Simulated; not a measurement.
# ClGeH₃O···H₂: what the fields show

The calculation's input:

```
crystal:
  periodic: [false, false, false]
  atoms:
    - { symbol: Ge, position_ang: [-0.141602, 0.135601, 0.058492] }
    - { symbol: O, position_ang: [-0.157018, 0.05315, 1.836473] }
    - { symbol: H, position_ang: [-1.056857, 0.147317, 2.193793] }
    - { symbol: H, position_ang: [1.339574, 0.075807, -0.360082] }
    - { symbol: H, position_ang: [-0.883688, 1.401532, -0.445182] }
    - { symbol: Cl, position_ang: [-1.24633, -1.549025, -0.786558] }
    - { symbol: H, position_ang: [1.117722, -2.167334, 0.905245] }
    - { symbol: H, position_ang: [1.026899, -1.792448, 1.51302] }
basis:
  gaussian: { orbitals: def2-SVP }
hamiltonian:
  xc: pbe
relax:
  f_tol: 0.03
  max_steps: 50
output:
  orbitals: {}
```

Command:

```sh
dft run input.yaml --threads 2 --pin off --max-ram 3072MiB --backend cpu --events-out ev --progress --plain --runs-dir out
```

The fields are those of the run's last geometry, not of the input's.

The calculation used RKS PBE/def2-SVP.

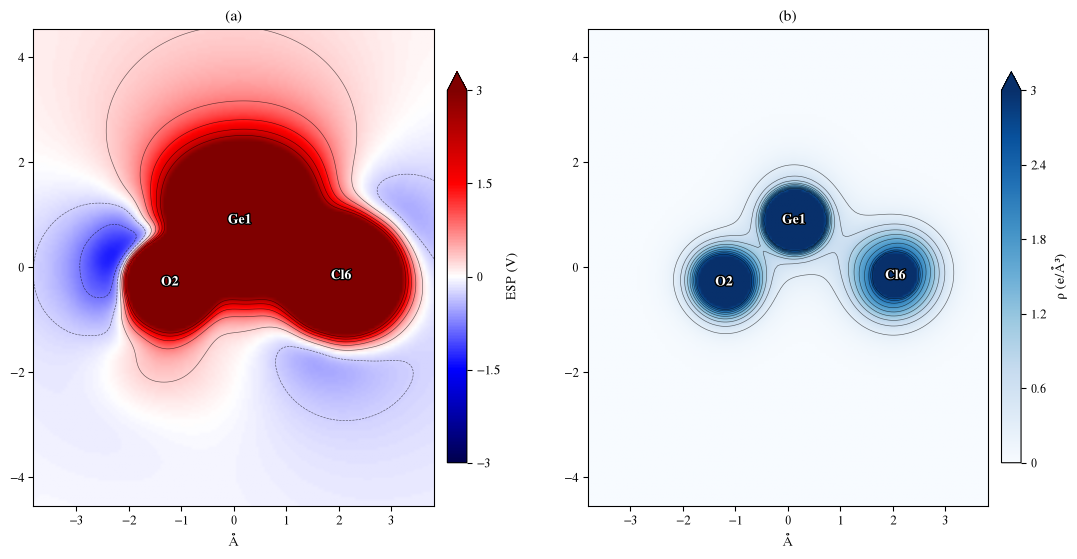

Figure 1. (a) electrostatic potential; (b) total electron density on the plane of atoms O2, Ge1 and Cl6.

### Interpret the plot.

- The plane passes through Ge, O and Cl nuclei.
- Ge–O (1.79 Å): ρ is about 0.93 e/Å³ halfway.
- Ge–Cl (2.18 Å): the density is about 0.69 e/Å³ at the midpoint.
- Outside the dense part of the complex the potential is most negative (−1.3 V) near O2.

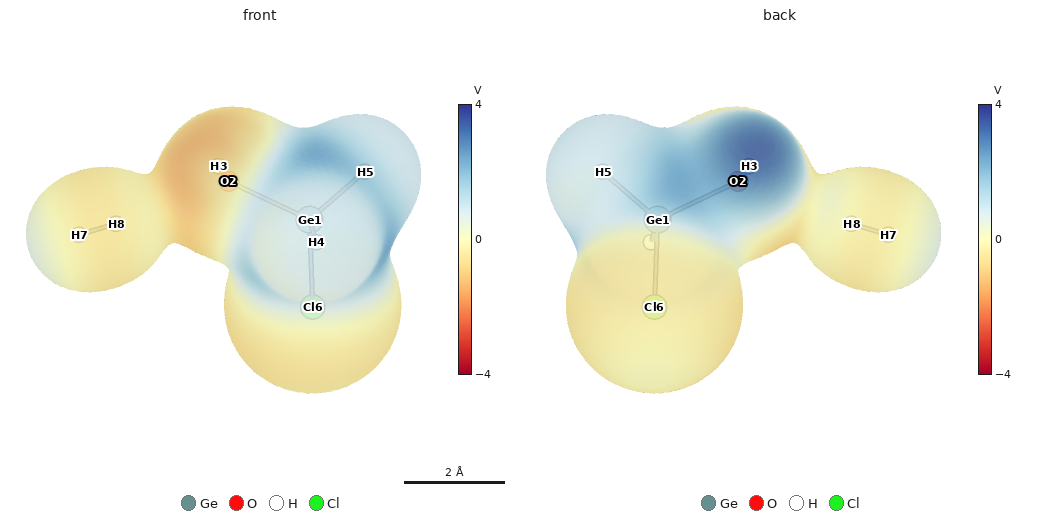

Figure 2. The electrostatic potential painted on the density surface at 0.004 e/bohr³, seen from the front and from behind; red is negative and blue positive.

### Where is the surface potential most negative and most positive?

The most negative region (about −1.3 V) lies over O2, the most positive (about +3.3 V) over H3. O2 is a likely acceptor of a hydrogen bond.

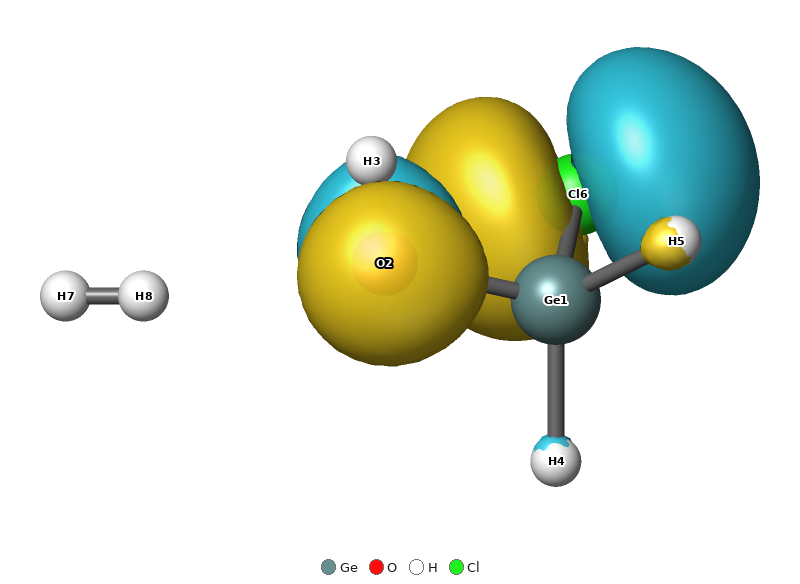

Figure 3. The HOMO−1 at ±0.1 Å⁻³ᐟ² (yellow and cyan are the two phases), seen from one side.

### Where does this orbital lie, and at what energy?

Its weight (Hirshfeld) is mainly on Cl6 (about 65 %) and O2 (about 25 %). Its energy is −7.35 eV.

Timing: the PBE/def2-SVP relaxation behind this (8 atoms in its input) took 29 s of wall time on 2 threads of Arm Neoverse V1, with a peak memory of 0.13 GiB. The host was shared, so the time is rough. The program was a development build.
